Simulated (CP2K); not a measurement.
# C2H4F3N (SMILES NCC(F)(F)F): a chain of runs

Wanted: a geometry optimisation (singlet C2H4F3N, PM6), then energy and gradient (triplet C2H4F3N, PM6), then a structure relaxation (triplet C2H4F3N, PM6), then energy and forces (singlet C2H4F3N, PM6) of C2H4F3N. 

The calculation is run with CP2K 2026.2.

4 further runs of the same task are left out: 4 set aside as unsound or not needed.

### 1 Starting point

The species is C2H4F3N (10 atoms), meant as a singlet with charge 0. SMILES: `NCC(F)(F)F`. The shape is that of a GFN2-xTB optimisation. This is one conformer, not always the lowest. The run starts from this shape.

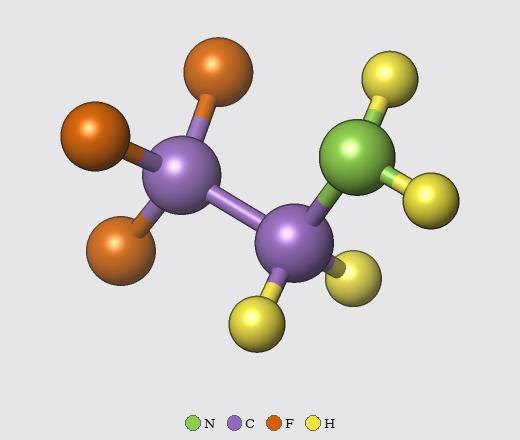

Viewed from a chosen angle; nitrogen green, carbon purple, fluorine orange, hydrogen yellow.

### 2 A structure relaxation at PM6 (run 1)

Input file calc.inp:

```
&FORCE_EVAL
  METHOD Quickstep
  &DFT
    CHARGE 0
    MULTIPLICITY 1
    # Quickstep
    &QS
      METHOD PM6
      EPS_DEFAULT 1.0E-10
      &SE
        &COULOMB
          CUTOFF [angstrom] 50
          RC_RANGE [angstrom] 0
        &END COULOMB
        &EXCHANGE
          CUTOFF [angstrom] 50
          RC_RANGE [angstrom] 0
        &END EXCHANGE
      &END SE
    &END QS
    &POISSON
      PERIODIC NONE
      POISSON_SOLVER ANALYTIC
    &END POISSON
    # self-consistent field
    &SCF
      SCF_GUESS ATOMIC
      EPS_SCF 1.0E-07
      MAX_SCF 100
      &DIAGONALIZATION
        ALGORITHM STANDARD
      &END DIAGONALIZATION
      &MIXING
        METHOD DIRECT_P_MIXING
        ALPHA 0.4
      &END MIXING
    &END SCF
    &PRINT
      &MOMENTS
        PERIODIC F
        REFERENCE COM
        MAX_MOMENT 1
      &END MOMENTS
      &MULLIKEN OFF
      &END MULLIKEN
      &HIRSHFELD OFF
      &END HIRSHFELD
    &END PRINT
  &END DFT
  &SUBSYS
    &CELL
      ABC [angstrom] 10.9 12.1 10.9
      PERIODIC NONE
    &END CELL
    &COORD
      N      6.024080     4.685810     5.221815
      C      5.908830     5.914000     5.975185
      C      5.224460     6.966790     5.113135
      F      3.990410     6.584530     4.746545
      F      5.892120     7.246230     3.992475
      F      5.082010     8.124640     5.777975
      H      5.111590     4.334560     4.952795
      H      6.499460     3.975360     5.763015
      H      5.321350     5.845830     6.907525
      H      6.909590     6.284350     6.213575
    &END COORD
  &END SUBSYS
&END FORCE_EVAL

# ionic moves
&MOTION
  &GEO_OPT
    OPTIMIZER BFGS
    MAX_ITER 100
    MAX_FORCE 4.5E-04
    RMS_FORCE 3.0E-04
  &END GEO_OPT
  # extra output
  &PRINT
    &TRAJECTORY
      &EACH
        GEO_OPT 1
      &END EACH
    &END TRAJECTORY
    &FORCES ON
      &EACH
        GEO_OPT 1
      &END EACH
    &END FORCES
    &RESTART OFF
    &END RESTART
    &RESTART_HISTORY OFF
    &END RESTART_HISTORY
  &END PRINT
&END MOTION

&GLOBAL
  PROJECT calc
  RUN_TYPE GEO_OPT
  PRINT_LEVEL LOW
&END GLOBAL
```

The run is started by

```console
$ OMP_NUM_THREADS=1 cp2k.psmp -i calc.inp > calc.out 2>&1
```

Log:

```text
CP2K| version string:                                       CP2K version 2026.2
[...]
 GLOBAL| Method name                                                        CP2K
[...]
 GLOBAL| Run type                                                        GEO_OPT
[...]
                             - Atoms:                                         10
[...]
                             - Spherical basis functions:                     28
[...]
 Number of electrons:                                                         38
[...]
     1 P_Mix/Diag. 0.40E+00    0.0     0.81403886       -62.3798300103 -6.24E+01
[...]
  *** SCF run converged in    20 steps ***
[...]
 ENERGY| Total FORCE_EVAL ( QS ) energy [hartree]            -69.566742646267855
[...]
 OPT| Step number                                                              0
[...]
 OPT| Total energy [hartree]                                      -69.5667426463
[...]
 OPT| Step number                                                             29
[...]
 OPT| Total energy [hartree]                                      -69.5720811224
[...]
 OPT| Step number                                                             30
[...]
 OPT| Total energy [hartree]                                      -69.5720811820
[...]
 ***                    GEOMETRY OPTIMIZATION COMPLETED                      ***
[...]
     9 DIIS/Diag.  0.54E-07    0.0     0.00000010       -69.5720811820 -3.27E-13
  *** SCF run converged in     9 steps ***
  Core-core repulsion energy [eV]:                           3667.65762787643325
  Core Hamiltonian energy [eV]:                             -3145.10080337406680
  Two-electron integral energy [eV]:                        -4831.41886249274012
  Electronic energy [eV]:                                   -5560.81023462043777
  Total energy [eV]:                                        -1893.15260674400383
  Atomic reference energy [eV]:                              1886.03118337632395
  Heat of formation [kcal/mol]:                              -164.22393721301367
[...]
 SE_DIPOLE| Moment [Debye]         -0.80340657       2.48074470      -3.14085287
 SE_DIPOLE| Derivative [a.u.]       0.00000000       0.00000000       0.00000000
 ENERGY| Total FORCE_EVAL ( QS ) energy [hartree]            -69.572081182040606
[...]
```

Run time: 1.7 s. Hardware: 1 thread of AMD EPYC 7R43 (Zen 3), shared host; peak memory 0.18 GiB.

Step by step:

```
step  energy from the first frame kept (eV)  largest force (eV/Å)
   1                                 0.0000                0.5211
   3                                -0.0179                0.0672
   5                                -0.0206                0.0693
   7                                -0.0220                0.0517
   9                                -0.0235                0.0652
  11                                -0.0265                0.1475
  13                                -0.0289                0.0971
  15                                -0.0295                0.0783
  17                                -0.0299                0.0180
  19                                -0.0300                0.0188
  21                                -0.0301                0.0107
  23                                -0.0302                0.0261
  25                                -0.0304                0.0336
  27                                -0.0305                0.0199
  29                                -0.0305                0.0071
  31                                -0.0305                0.0023
```

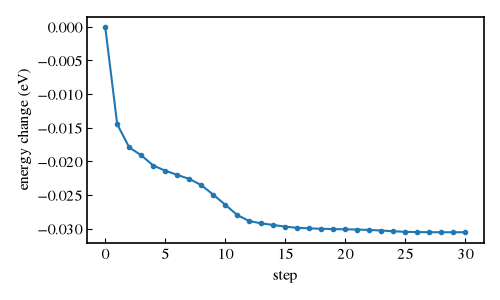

Energy along the run.

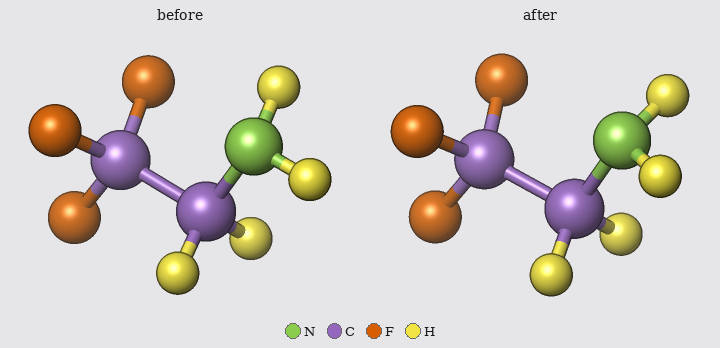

Before and after, at one scale.

After the run. Bond lengths: N1–C2 1.482 Å, C2–C3 1.540 Å, C3–F4 1.342 Å, C3–F5 1.338 Å, C3–F6 1.349 Å, N1–H7 1.015 Å, N1–H8 1.014 Å, C2–H9 1.116 Å, C2–H10 1.118 Å. Some angles: N1–C2–C3 108.3°, C2–C3–F4 115.2°, C2–C3–F5 116.3°, C2–C3–F6 112.4°, F4–C3–F5 104.4°, F4–C3–F6 103.3°, F5–C3–F6 103.6°, N1–C2–H9 114.5°, N1–C2–H10 109.8°, C3–C2–H9 109.1°.

### 3 The triplet: energy and gradient at PM6 (run 2)

Input file job.inp:

```
&GLOBAL
    PROJECT job
    RUN_TYPE ENERGY_FORCE
    PRINT_LEVEL MEDIUM
&END

&FORCE_EVAL
    METHOD QUICKSTEP
    &DFT
        MULTIPLICITY 3
        LSD T
        &QS
            METHOD PM6
            EPS_DEFAULT 1.0E-10
            &SE
                &COULOMB
                    CUTOFF [angstrom] 50
                    RC_RANGE [angstrom] 0
                &END
                &EXCHANGE
                    CUTOFF [angstrom] 50
                    RC_RANGE [angstrom] 0
                &END
            &END
        &END
        # cluster boundary conditions
        &POISSON
            PERIODIC NONE
            POISSON_SOLVER ANALYTIC
        &END
        &SCF
            SCF_GUESS ATOMIC
            EPS_SCF 1.0E-07
            MAX_SCF 150
            ADDED_MOS 8
            &DIAGONALIZATION
                ALGORITHM STANDARD
            &END
            &MIXING
                METHOD DIRECT_P_MIXING
                ALPHA 0.4
            &END
        &END
        # extra output
        &PRINT
            &MOMENTS
                PERIODIC F
                REFERENCE COM
                MAX_MOMENT 1
            &END
            &MO ON
                ENERGIES T
                OCCUPATION_NUMBERS T
                NDIGITS 6
                &EACH
                    QS_SCF 0
                &END
                ADD_LAST NUMERIC
            &END
            &HIRSHFELD OFF
            &END
        &END
    &END
    # structure
    &SUBSYS
        &CELL
            ABC 10.9 12.1 10.9
            PERIODIC NONE
        &END
        &COORD
            N      5.973489     4.583783     5.193260
            C      5.870983     5.830577     5.987288
            C      5.258362     6.924113     5.092782
            F      4.009846     6.680128     4.664710
            F      5.937968     7.230936     3.982170
            F      5.143210     8.106942     5.730918
            H      5.107732     4.054289     5.222556
            H      6.720880     3.993058     5.540750
            H      5.262560     5.736950     6.917830
            H      6.890154     6.159648     6.309532
        &END
    &END
    # extra output
    &PRINT
        &FORCES ON
        &END
    &END
&END
```

The run is started by

```console
$ OMP_NUM_THREADS=1 cp2k.psmp -i job.inp -o job.out
```

Log:

```text
CP2K| version string:                                       CP2K version 2026.2
[...]
 GLOBAL| Method name                                                        CP2K
[...]
 GLOBAL| Run type                                                   ENERGY_FORCE
[...]
                             - Atoms:                                         10
[...]
                             - Spherical basis functions:                     28
[...]
 Number of electrons:                                                         20
[...]
     1 P_Mix/Diag. 0.40E+00    0.0     0.44075119       -62.4458914058 -6.24E+01
[...]
   122 DIIS/Diag.  0.13E-07    0.0     0.00000002       -69.4056447650  0.00E+00
  *** SCF run converged in   122 steps ***
  Core-core repulsion energy [eV]:                           3667.65806882281777
  Core Hamiltonian energy [eV]:                             -3159.27151195982697
  Two-electron integral energy [eV]:                        -4794.02039674930893
  Electronic energy [eV]:                                   -5556.28171033448143
  Total energy [eV]:                                        -1888.62364151166389
  Atomic reference energy [eV]:                              1886.03118337632395
  Heat of formation [kcal/mol]:                               -59.78350956883519
[...]
 SE_DIPOLE| Moment [Debye]         -2.59791940       8.66549843      -2.63425296
 SE_DIPOLE| Derivative [a.u.]       0.00000000       0.00000000       0.00000000
 ENERGY| Total FORCE_EVAL ( QS ) energy [hartree]            -69.405644764980281
 FORCES| Atomic forces [hartree/bohr]
 FORCES|   Atom     x               y               z               |f|
 FORCES|      1 -2.02854856E-02  2.19653369E-02  8.81569857E-02   9.30893715E-02
 FORCES|      2  6.42650084E-02 -9.71372755E-02  2.25146570E-02   1.18627785E-01
 FORCES|      3 -3.17465612E-02  5.88373156E-02 -2.96462166E-02   7.31339321E-02
 FORCES|      4 -1.60427486E-02 -9.27893625E-04 -8.20514292E-03   1.80431466E-02
 FORCES|      5  6.61038568E-03  4.80351032E-03 -1.48307544E-02   1.69328730E-02
 FORCES|      6 -9.00004049E-04  4.22914580E-03 -9.70100700E-05   4.32493843E-03
 FORCES|      7 -2.29623228E-03  4.67570144E-03 -2.45088417E-02   2.50563004E-02
 FORCES|      8  1.06393910E-02  2.32054172E-03 -2.28738361E-02   2.53336522E-02
 FORCES|      9 -4.30939229E-03 -1.41066638E-03 -8.40512734E-03   9.55023597E-03
 FORCES|     10 -5.93436104E-03  2.64428369E-03 -2.10471354E-03   6.82925298E-03
 FORCES| Sum    -6.38378239E-16 -1.24900090E-15 -3.20576898E-15
 FORCES| Total atomic force                                       3.49921203E-15
[...]
```

It took 1.4 s on 1 thread of AMD EPYC 7R43 (Zen 3), shared host; peak memory 0.18 GiB.

(Part 1 of 2 ends here.)
